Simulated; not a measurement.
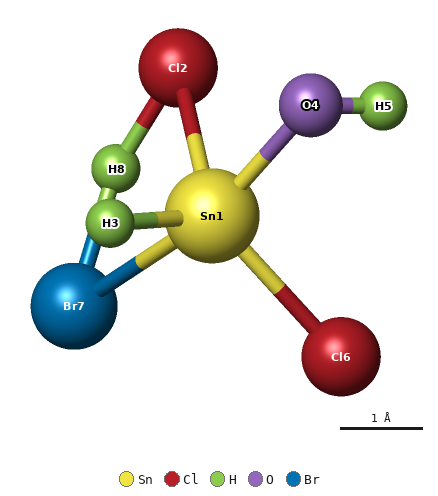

**Figure 1.** The structure as given in the input (ball-and-stick view, seen at a tilt; atoms are numbered from 1 in the order of the input). Sticks mark near contacts. Bond lengths as drawn: Br–H 1.80 Å, Br–Sn 2.81 Å, Cl–H 1.49 Å, Cl–Sn 2.37 to 2.70 Å, H–O 0.98 Å, H–Sn 1.72 Å and O–Sn 2.00 Å.

## Molecular dynamics, with input and output: SnH$_{3}$BrCl$_{2}$O (part 1 of 3)

The run: molecular dynamics of SnH$_{3}$BrCl$_{2}$O. Method and program: RKS PBE/def2-SVP.

It belongs to a series of runs on one base structure; here: dynamics from the highest image of the converged band. Figures and captions count atoms from 1; the log counts them from 0 in places.

Input
```yaml
crystal:
  periodic: [false, false, false]
  atoms:
    - { symbol: Sn, position_ang: [0.14376, -0.309519, -0.1678] }
    - { symbol: Cl, position_ang: [-0.171145, 0.049479, 2.490589] }
    - { symbol: H, position_ang: [1.70477, 0.079153, -0.774097] }
    - { symbol: O, position_ang: [-0.787954, 1.445908, -0.41019] }
    - { symbol: H, position_ang: [-1.757156, 1.333902, -0.338369] }
    - { symbol: Cl, position_ang: [-1.403485, -1.722169, -1.280586] }
    - { symbol: Br, position_ang: [1.165041, -2.535636, 1.205881] }
    - { symbol: H, position_ang: [0.486769, -1.279116, 2.300973] }
basis:
  gaussian: { orbitals: def2-SVP }
hamiltonian:
  xc: pbe
md:
  timestep: 0.5
  n_steps: 200
  ensemble: nve
  temperature: 100.0
  initial_velocities: maxwell_boltzmann
  seed: 11624
```

Run on 4 threads of AMD EPYC (Zen 3), 32 GiB of memory available, shared host.

Command:
```bash
dft run input.yaml --threads 4 --pin off --max-ram 5120MiB --backend cpu --events-out ev --progress --plain --runs-dir out
```

Log
```
Engine: dft, x86_64-unknown-linux-gnu
Functional definition: PBE
  parameter kappa = 0.804
  parameter beta = 0.06672455060314922
  exchange = pbe_x(kappa = kappa, mu = beta*pi^2/3)
  correlation = pbe_c(beta = beta)
1343 factors; their error is unknown
mean field evaluation 1: about -102972.9851 eV, gradient 6.0e1 eV
mean field evaluation 2: about -102835.1372 eV, gradient 1.9e2 eV
mean field evaluation 4: about -102978.8271 eV, gradient 2.1e1 eV
mean field evaluation 8: about -102980.0661 eV, gradient 2.7e-1 eV
mean field evaluation 16: about -102979.9841 eV, gradient 5.2e-4 eV
mean field -102979.98407188 eV, -3784.4446123013 hartree, gradient 5.6e-5 eV, S^2 0.000000; 0 other end points of the search recorded, 0 dependent functions left out
the calculation of the forces begins
reference -102979.98411055 eV, -3784.4446137223 hartree; 51, 51 occupied and 72, 72 virtual orbitals, 1343 factors
md step     0: t =     0.00 fs  T =   100.0 K  F+E_penalty+E_count = -102979.98407188 eV  E_kin = 0.077556 eV  conserved = -102979.90651588 eV  (28 SCF iters)
these checks for a lower state are left out or cut short: starts, cluster_reference, orbital_swaps, neighbouring_geometries, increment
1343 factors; their error is unknown
mean field -102979.98315184 eV, -3784.4445784904 hartree, gradient 1.4e-5 eV, S^2 0.000000; 0 other end points of the search recorded, 0 dependent functions left out
the calculation of the forces begins
reference -102979.98319049 eV, -3784.4445799107 hartree; 51, 51 occupied and 72, 72 virtual orbitals, 1343 factors
md step     1: t =     0.50 fs  T =    98.8 K  F+E_penalty+E_count = -102979.98315184 eV  E_kin = 0.076657 eV  conserved = -102979.90649528 eV  (29 SCF iters)
[... from here on the SCF iterations and repeated set-up lines of each step are left out, up to the last step ...]
md step     2: t =     1.00 fs  T =    95.8 K  F+E_penalty+E_count = -102979.98074214 eV  E_kin = 0.074306 eV  conserved = -102979.90643634 eV  (30 SCF iters)
md step     3: t =     1.50 fs  T =    92.1 K  F+E_penalty+E_count = -102979.97775879 eV  E_kin = 0.071392 eV  conserved = -102979.90636722 eV  (29 SCF iters)
md step     4: t =     2.00 fs  T =    88.9 K  F+E_penalty+E_count = -102979.97526768 eV  E_kin = 0.068943 eV  conserved = -102979.90632447 eV  (30 SCF iters)
md step     5: t =     2.50 fs  T =    87.2 K  F+E_penalty+E_count = -102979.97392942 eV  E_kin = 0.067598 eV  conserved = -102979.90633094 eV  (30 SCF iters)
md step     6: t =     3.00 fs  T =    86.7 K  F+E_penalty+E_count = -102979.97365325 eV  E_kin = 0.067272 eV  conserved = -102979.90638090 eV  (30 SCF iters)
md step     7: t =     3.50 fs  T =    86.7 K  F+E_penalty+E_count = -102979.97368189 eV  E_kin = 0.067238 eV  conserved = -102979.90644412 eV  (29 SCF iters)
md step     8: t =     4.00 fs  T =    85.8 K  F+E_penalty+E_count = -102979.97304850 eV  E_kin = 0.066563 eV  conserved = -102979.90648541 eV  (29 SCF iters)
md step     9: t =     4.50 fs  T =    83.3 K  F+E_penalty+E_count = -102979.97111427 eV  E_kin = 0.064630 eV  conserved = -102979.90648462 eV  (30 SCF iters)
md step    10: t =     5.00 fs  T =    79.2 K  F+E_penalty+E_count = -102979.96788563 eV  E_kin = 0.061441 eV  conserved = -102979.90644457 eV  (30 SCF iters)
md step    11: t =     5.50 fs  T =    74.3 K  F+E_penalty+E_count = -102979.96398567 eV  E_kin = 0.057602 eV  conserved = -102979.90638402 eV  (30 SCF iters)
md step    12: t =     6.00 fs  T =    69.7 K  F+E_penalty+E_count = -102979.96035935 eV  E_kin = 0.054031 eV  conserved = -102979.90632876 eV  (29 SCF iters)
md step    13: t =     6.50 fs  T =    66.5 K  F+E_penalty+E_count = -102979.95787477 eV  E_kin = 0.051575 eV  conserved = -102979.90630010 eV  (31 SCF iters)
md step    14: t =     7.00 fs  T =    65.3 K  F+E_penalty+E_count = -102979.95698752 eV  E_kin = 0.050680 eV  conserved = -102979.90630793 eV  (30 SCF iters)
md step    15: t =     7.50 fs  T =    66.0 K  F+E_penalty+E_count = -102979.95757441 eV  E_kin = 0.051224 eV  conserved = -102979.90634994 eV  (31 SCF iters)
md step    16: t =     8.00 fs  T =    67.8 K  F+E_penalty+E_count = -102979.95897473 eV  E_kin = 0.052564 eV  conserved = -102979.90641094 eV  (30 SCF iters)
md step    17: t =     8.50 fs  T =    69.3 K  F+E_penalty+E_count = -102979.96023309 eV  E_kin = 0.053766 eV  conserved = -102979.90646677 eV  (31 SCF iters)
md step    18: t =     9.00 fs  T =    69.6 K  F+E_penalty+E_count = -102979.96047760 eV  E_kin = 0.053984 eV  conserved = -102979.90649355 eV  (30 SCF iters)
md step    19: t =     9.50 fs  T =    68.1 K  F+E_penalty+E_count = -102979.95929915 eV  E_kin = 0.052823 eV  conserved = -102979.90647631 eV  (30 SCF iters)
md step    20: t =    10.00 fs  T =    65.2 K  F+E_penalty+E_count = -102979.95696753 eV  E_kin = 0.050546 eV  conserved = -102979.90642190 eV  (31 SCF iters)
md step    21: t =    10.50 fs  T =    61.9 K  F+E_penalty+E_count = -102979.95432566 eV  E_kin = 0.047969 eV  conserved = -102979.90635713 eV  (31 SCF iters)
md step    22: t =    11.00 fs  T =    59.4 K  F+E_penalty+E_count = -102979.95236613 eV  E_kin = 0.046048 eV  conserved = -102979.90631815 eV  (31 SCF iters)
md step    23: t =    11.50 fs  T =    58.5 K  F+E_penalty+E_count = -102979.95168232 eV  E_kin = 0.045354 eV  conserved = -102979.90632791 eV  (30 SCF iters)
md step    24: t =    12.00 fs  T =    59.0 K  F+E_penalty+E_count = -102979.95212224 eV  E_kin = 0.045741 eV  conserved = -102979.90638111 eV  (30 SCF iters)
md step    25: t =    12.50 fs  T =    59.9 K  F+E_penalty+E_count = -102979.95286805 eV  E_kin = 0.046420 eV  conserved = -102979.90644766 eV  (31 SCF iters)
md step    26: t =    13.00 fs  T =    59.8 K  F+E_penalty+E_count = -102979.95288922 eV  E_kin = 0.046397 eV  conserved = -102979.90649257 eV  (31 SCF iters)
md step    27: t =    13.50 fs  T =    58.0 K  F+E_penalty+E_count = -102979.95148060 eV  E_kin = 0.044985 eV  conserved = -102979.90649515 eV  (30 SCF iters)
md step    28: t =    14.00 fs  T =    54.3 K  F+E_penalty+E_count = -102979.94858699 eV  E_kin = 0.042130 eV  conserved = -102979.90645721 eV  (31 SCF iters)
md step    29: t =    14.50 fs  T =    49.5 K  F+E_penalty+E_count = -102979.94478565 eV  E_kin = 0.038388 eV  conserved = -102979.90639787 eV  (31 SCF iters)
md step    30: t =    15.00 fs  T =    44.7 K  F+E_penalty+E_count = -102979.94099635 eV  E_kin = 0.034654 eV  conserved = -102979.90634210 eV  (30 SCF iters)
md step    31: t =    15.50 fs  T =    41.0 K  F+E_penalty+E_count = -102979.93808836 eV  E_kin = 0.031777 eV  conserved = -102979.90631127 eV  (30 SCF iters)
md step    32: t =    16.00 fs  T =    39.0 K  F+E_penalty+E_count = -102979.93654437 eV  E_kin = 0.030228 eV  conserved = -102979.90631595 eV  (30 SCF iters)
md step    33: t =    16.50 fs  T =    38.6 K  F+E_penalty+E_count = -102979.93629006 eV  E_kin = 0.029936 eV  conserved = -102979.90635378 eV  (30 SCF iters)
md step    34: t =    17.00 fs  T =    39.1 K  F+E_penalty+E_count = -102979.93673201 eV  E_kin = 0.030322 eV  conserved = -102979.90640974 eV  (31 SCF iters)
md step    35: t =    17.50 fs  T =    39.4 K  F+E_penalty+E_count = -102979.93699661 eV  E_kin = 0.030536 eV  conserved = -102979.90646056 eV  (31 SCF iters)
md step    36: t =    18.00 fs  T =    38.4 K  F+E_penalty+E_count = -102979.93630174 eV  E_kin = 0.029820 eV  conserved = -102979.90648172 eV  (31 SCF iters)
md step    37: t =    18.50 fs  T =    35.9 K  F+E_penalty+E_count = -102979.93433543 eV  E_kin = 0.027876 eV  conserved = -102979.90645918 eV  (31 SCF iters)
md step    38: t =    19.00 fs  T =    32.3 K  F+E_penalty+E_count = -102979.93146406 eV  E_kin = 0.025065 eV  conserved = -102979.90639937 eV  (30 SCF iters)
md step    39: t =    19.50 fs  T =    28.7 K  F+E_penalty+E_count = -102979.92862246 eV  E_kin = 0.022292 eV  conserved = -102979.90633030 eV  (30 SCF iters)
md step    40: t =    20.00 fs  T =    26.5 K  F+E_penalty+E_count = -102979.92687781 eV  E_kin = 0.020589 eV  conserved = -102979.90628853 eV  (24 SCF iters)
md step    41: t =    20.50 fs  T =    26.5 K  F+E_penalty+E_count = -102979.92687119 eV  E_kin = 0.020574 eV  conserved = -102979.90629756 eV  (24 SCF iters)
md step    42: t =    21.00 fs  T =    28.5 K  F+E_penalty+E_count = -102979.92846415 eV  E_kin = 0.022112 eV  conserved = -102979.90635195 eV  (24 SCF iters)
md step    43: t =    21.50 fs  T =    31.5 K  F+E_penalty+E_count = -102979.93081966 eV  E_kin = 0.024398 eV  conserved = -102979.90642131 eV  (30 SCF iters)
md step    44: t =    22.00 fs  T =    34.0 K  F+E_penalty+E_count = -102979.93286213 eV  E_kin = 0.026392 eV  conserved = -102979.90646994 eV  (30 SCF iters)
md step    45: t =    22.50 fs  T =    35.3 K  F+E_penalty+E_count = -102979.93382507 eV  E_kin = 0.027348 eV  conserved = -102979.90647677 eV  (30 SCF iters)
md step    46: t =    23.00 fs  T =    35.0 K  F+E_penalty+E_count = -102979.93358203 eV  E_kin = 0.027138 eV  conserved = -102979.90644375 eV  (31 SCF iters)
md step    47: t =    23.50 fs  T =    33.8 K  F+E_penalty+E_count = -102979.93263046 eV  E_kin = 0.026241 eV  conserved = -102979.90638987 eV  (31 SCF iters)
md step    48: t =    24.00 fs  T =    32.8 K  F+E_penalty+E_count = -102979.93180158 eV  E_kin = 0.025462 eV  conserved = -102979.90633992 eV  (30 SCF iters)
md step    49: t =    24.50 fs  T =    32.9 K  F+E_penalty+E_count = -102979.93186792 eV  E_kin = 0.025552 eV  conserved = -102979.90631569 eV  (24 SCF iters)
md step    50: t =    25.00 fs  T =    34.7 K  F+E_penalty+E_count = -102979.93320749 eV  E_kin = 0.026880 eV  conserved = -102979.90632722 eV  (30 SCF iters)
md step    51: t =    25.50 fs  T =    37.7 K  F+E_penalty+E_count = -102979.93563958 eV  E_kin = 0.029268 eV  conserved = -102979.90637165 eV  (31 SCF iters)
md step    52: t =    26.00 fs  T =    41.3 K  F+E_penalty+E_count = -102979.93847117 eV  E_kin = 0.032038 eV  conserved = -102979.90643332 eV  (31 SCF iters)
md step    53: t =    26.50 fs  T =    44.2 K  F+E_penalty+E_count = -102979.94074627 eV  E_kin = 0.034258 eV  conserved = -102979.90648803 eV  (29 SCF iters)
md step    54: t =    27.00 fs  T =    45.3 K  F+E_penalty+E_count = -102979.94162883 eV  E_kin = 0.035118 eV  conserved = -102979.90651101 eV  (29 SCF iters)
md step    55: t =    27.50 fs  T =    44.2 K  F+E_penalty+E_count = -102979.94078589 eV  E_kin = 0.034298 eV  conserved = -102979.90648821 eV  (29 SCF iters)
md step    56: t =    28.00 fs  T =    41.5 K  F+E_penalty+E_count = -102979.93859295 eV  E_kin = 0.032166 eV  conserved = -102979.90642719 eV  (29 SCF iters)
md step    57: t =    28.50 fs  T =    38.2 K  F+E_penalty+E_count = -102979.93600989 eV  E_kin = 0.029653 eV  conserved = -102979.90635685 eV  (30 SCF iters)
md step    58: t =    29.00 fs  T =    35.9 K  F+E_penalty+E_count = -102979.93412963 eV  E_kin = 0.027815 eV  conserved = -102979.90631415 eV  (30 SCF iters)
md step    59: t =    29.50 fs  T =    35.2 K  F+E_penalty+E_count = -102979.93361259 eV  E_kin = 0.027291 eV  conserved = -102979.90632194 eV  (30 SCF iters)
md step    60: t =    30.00 fs  T =    36.1 K  F+E_penalty+E_count = -102979.93434199 eV  E_kin = 0.027968 eV  conserved = -102979.90637353 eV  (31 SCF iters)
md step    61: t =    30.50 fs  T =    37.5 K  F+E_penalty+E_count = -102979.93552360 eV  E_kin = 0.029086 eV  conserved = -102979.90643795 eV  (30 SCF iters)
md step    62: t =    31.00 fs  T =    38.3 K  F+E_penalty+E_count = -102979.93615870 eV  E_kin = 0.029679 eV  conserved = -102979.90647927 eV  (30 SCF iters)
md step    63: t =    31.50 fs  T =    37.5 K  F+E_penalty+E_count = -102979.93559125 eV  E_kin = 0.029113 eV  conserved = -102979.90647789 eV  (31 SCF iters)
md step    64: t =    32.00 fs  T =    35.3 K  F+E_penalty+E_count = -102979.93382049 eV  E_kin = 0.027383 eV  conserved = -102979.90643705 eV  (31 SCF iters)
md step    65: t =    32.50 fs  T =    32.3 K  F+E_penalty+E_count = -102979.93146260 eV  E_kin = 0.025086 eV  conserved = -102979.90637707 eV  (30 SCF iters)
md step    66: t =    33.00 fs  T =    29.8 K  F+E_penalty+E_count = -102979.92944229 eV  E_kin = 0.023119 eV  conserved = -102979.90632372 eV  (23 SCF iters)
md step    67: t =    33.50 fs  T =    28.7 K  F+E_penalty+E_count = -102979.92859008 eV  E_kin = 0.022292 eV  conserved = -102979.90629785 eV  (24 SCF iters)
md step    68: t =    34.00 fs  T =    29.7 K  F+E_penalty+E_count = -102979.92931072 eV  E_kin = 0.023002 eV  conserved = -102979.90630920 eV  (23 SCF iters)
md step    69: t =    34.50 fs  T =    32.3 K  F+E_penalty+E_count = -102979.93142659 eV  E_kin = 0.025073 eV  conserved = -102979.90635403 eV  (24 SCF iters)
md step    70: t =    35.00 fs  T =    35.9 K  F+E_penalty+E_count = -102979.93423746 eV  E_kin = 0.027821 eV  conserved = -102979.90641601 eV  (31 SCF iters)
md step    71: t =    35.50 fs  T =    39.1 K  F+E_penalty+E_count = -102979.93678150 eV  E_kin = 0.030311 eV  conserved = -102979.90647050 eV  (31 SCF iters)
md step    72: t =    36.00 fs  T =    40.9 K  F+E_penalty+E_count = -102979.93822400 eV  E_kin = 0.031731 eV  conserved = -102979.90649280 eV  (29 SCF iters)
md step    73: t =    36.50 fs  T =    41.0 K  F+E_penalty+E_count = -102979.93823654 eV  E_kin = 0.031766 eV  conserved = -102979.90647019 eV  (30 SCF iters)
md step    74: t =    37.00 fs  T =    39.7 K  F+E_penalty+E_count = -102979.93718540 eV  E_kin = 0.030774 eV  conserved = -102979.90641108 eV  (28 SCF iters)
md step    75: t =    37.50 fs  T =    38.2 K  F+E_penalty+E_count = -102979.93598947 eV  E_kin = 0.029644 eV  conserved = -102979.90634564 eV  (30 SCF iters)
md step    76: t =    38.00 fs  T =    37.8 K  F+E_penalty+E_count = -102979.93565716 eV  E_kin = 0.029347 eV  conserved = -102979.90631005 eV  (30 SCF iters)
md step    77: t =    38.50 fs  T =    39.2 K  F+E_penalty+E_count = -102979.93673194 eV  E_kin = 0.030407 eV  conserved = -102979.90632523 eV  (30 SCF iters)
md step    78: t =    39.00 fs  T =    42.0 K  F+E_penalty+E_count = -102979.93897650 eV  E_kin = 0.032594 eV  conserved = -102979.90638269 eV  (31 SCF iters)
md step    79: t =    39.50 fs  T =    45.2 K  F+E_penalty+E_count = -102979.94150278 eV  E_kin = 0.035052 eV  conserved = -102979.90645088 eV  (31 SCF iters)
md step    80: t =    40.00 fs  T =    47.4 K  F+E_penalty+E_count = -102979.94325722 eV  E_kin = 0.036764 eV  conserved = -102979.90649342 eV  (30 SCF iters)
md step    81: t =    40.50 fs  T =    47.8 K  F+E_penalty+E_count = -102979.94356351 eV  E_kin = 0.037071 eV  conserved = -102979.90649234 eV  (31 SCF iters)
md step    82: t =    41.00 fs  T =    46.4 K  F+E_penalty+E_count = -102979.94241546 eV  E_kin = 0.035964 eV  conserved = -102979.90645188 eV  (31 SCF iters)
md step    83: t =    41.50 fs  T =    43.9 K  F+E_penalty+E_count = -102979.94042415 eV  E_kin = 0.034032 eV  conserved = -102979.90639254 eV  (30 SCF iters)
md step    84: t =    42.00 fs  T =    41.5 K  F+E_penalty+E_count = -102979.93850497 eV  E_kin = 0.032165 eV  conserved = -102979.90633968 eV  (30 SCF iters)
md step    85: t =    42.50 fs  T =    40.2 K  F+E_penalty+E_count = -102979.93747999 eV  E_kin = 0.031166 eV  conserved = -102979.90631362 eV  (29 SCF iters)
md step    86: t =    43.00 fs  T =    40.5 K  F+E_penalty+E_count = -102979.93775531 eV  E_kin = 0.031432 eV  conserved = -102979.90632355 eV  (30 SCF iters)
md step    87: t =    43.50 fs  T =    42.3 K  F+E_penalty+E_count = -102979.93917311 eV  E_kin = 0.032808 eV  conserved = -102979.90636542 eV  (30 SCF iters)
md step    88: t =    44.00 fs  T =    44.7 K  F+E_penalty+E_count = -102979.94107600 eV  E_kin = 0.034653 eV  conserved = -102979.90642295 eV  (30 SCF iters)
md step    89: t =    44.50 fs  T =    46.5 K  F+E_penalty+E_count = -102979.94256712 eV  E_kin = 0.036095 eV  conserved = -102979.90647189 eV  (30 SCF iters)
md step    90: t =    45.00 fs  T =    46.9 K  F+E_penalty+E_count = -102979.94289197 eV  E_kin = 0.036403 eV  conserved = -102979.90648854 eV  (30 SCF iters)
md step    91: t =    45.50 fs  T =    45.6 K  F+E_penalty+E_count = -102979.94180533 eV  E_kin = 0.035344 eV  conserved = -102979.90646096 eV  (30 SCF iters)
md step    92: t =    46.00 fs  T =    43.0 K  F+E_penalty+E_count = -102979.93974665 eV  E_kin = 0.033348 eV  conserved = -102979.90639841 eV  (30 SCF iters)
md step    93: t =    46.50 fs  T =    40.4 K  F+E_penalty+E_count = -102979.93768720 eV  E_kin = 0.031356 eV  conserved = -102979.90633084 eV  (30 SCF iters)
md step    94: t =    47.00 fs  T =    39.2 K  F+E_penalty+E_count = -102979.93666656 eV  E_kin = 0.030372 eV  conserved = -102979.90629428 eV  (31 SCF iters)
md step    95: t =    47.50 fs  T =    39.9 K  F+E_penalty+E_count = -102979.93724461 eV  E_kin = 0.030936 eV  conserved = -102979.90630901 eV  (31 SCF iters)
md step    96: t =    48.00 fs  T =    42.3 K  F+E_penalty+E_count = -102979.93919624 eV  E_kin = 0.032830 eV  conserved = -102979.90636605 eV  (31 SCF iters)
md step    97: t =    48.50 fs  T =    45.4 K  F+E_penalty+E_count = -102979.94164683 eV  E_kin = 0.035214 eV  conserved = -102979.90643331 eV  (31 SCF iters)
md step    98: t =    49.00 fs  T =    47.8 K  F+E_penalty+E_count = -102979.94355773 eV  E_kin = 0.037082 eV  conserved = -102979.90647592 eV  (30 SCF iters)
md step    99: t =    49.50 fs  T =    48.7 K  F+E_penalty+E_count = -102979.94425880 eV  E_kin = 0.037783 eV  conserved = -102979.90647605 eV  (31 SCF iters)
md step   100: t =    50.00 fs  T =    48.1 K  F+E_penalty+E_count = -102979.94373638 eV  E_kin = 0.037299 eV  conserved = -102979.90643765 eV  (29 SCF iters)
md step   101: t =    50.50 fs  T =    46.7 K  F+E_penalty+E_count = -102979.94257973 eV  E_kin = 0.036199 eV  conserved = -102979.90638097 eV  (31 SCF iters)
md step   102: t =    51.00 fs  T =    45.6 K  F+E_penalty+E_count = -102979.94167129 eV  E_kin = 0.035340 eV  conserved = -102979.90633102 eV  (31 SCF iters)
md step   103: t =    51.50 fs  T =    45.8 K  F+E_penalty+E_count = -102979.94179460 eV  E_kin = 0.035487 eV  conserved = -102979.90630767 eV  (31 SCF iters)
md step   104: t =    52.00 fs  T =    47.7 K  F+E_penalty+E_count = -102979.94331711 eV  E_kin = 0.036997 eV  conserved = -102979.90631996 eV  (31 SCF iters)
md step   105: t =    52.50 fs  T =    51.2 K  F+E_penalty+E_count = -102979.94604520 eV  E_kin = 0.039681 eV  conserved = -102979.90636376 eV  (31 SCF iters)
```

Timing: the PBE/def2-SVP dynamics run behind this (8 atoms in its input) took 5.2 min of wall time on 4 threads of AMD EPYC 7R43 (Zen 3). The machine was shared, so the time is rough. The program was a development build.
